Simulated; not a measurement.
```sh
dft run in.yaml --threads 2 --pin off --events-out ev --progress --plain --max-ram 4352MiB
```

```yaml
crystal:
  periodic: [false, false, false]
  atoms:
    - {symbol: F, position_ang: [-1.432385, -1.297878, 1.619674]}
    - {symbol: Si, position_ang: [-1.410727, -1.199941, -0.521384]}
    - {symbol: Ge, position_ang: [-0.220816, 0.786566, -0.293840]}
    - {symbol: H, position_ang: [0.250169, -1.028017, -0.334814]}
    - {symbol: H, position_ang: [0.494993, 1.319227, -1.540805]}
    - {symbol: H, position_ang: [0.324213, 1.346430, 1.024623]}
    - {symbol: H, position_ang: [-1.713019, -2.072020, 2.064415]}
basis:
  gaussian: {orbitals: def2-TZVPP}
total_charge: 1
hamiltonian: {xc: {name: B3LYP}, dispersion: d4}
```

Describe the molecule in this file.

It has 7 atoms: 1 fluorine, 1 germanium, 4 hydrogen and 1 silicon (FGeH4Si(+)). Judged by distances it falls into 2 fragments: HF, GeH3Si. The point group is C1.

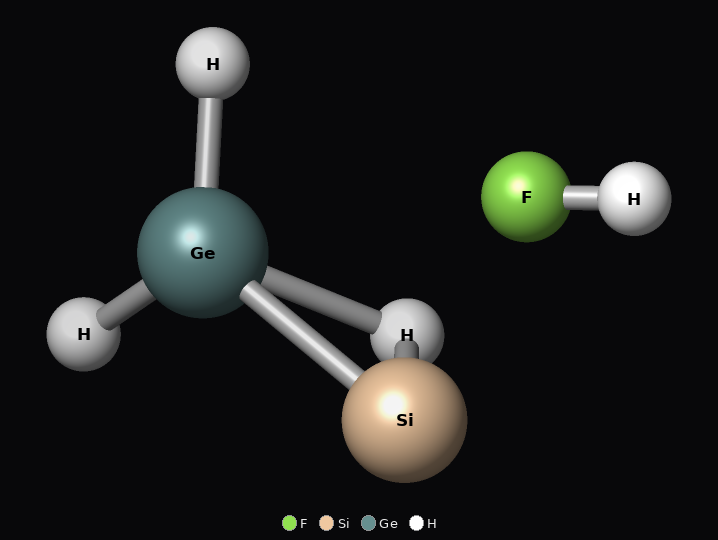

The B3LYP-D4/def2-TZVPP run behind this (7 atoms in its input) needed 4.7 s of wall time on 2 threads of Arm Neoverse N1. The host was shared with other jobs. The program was a development build.
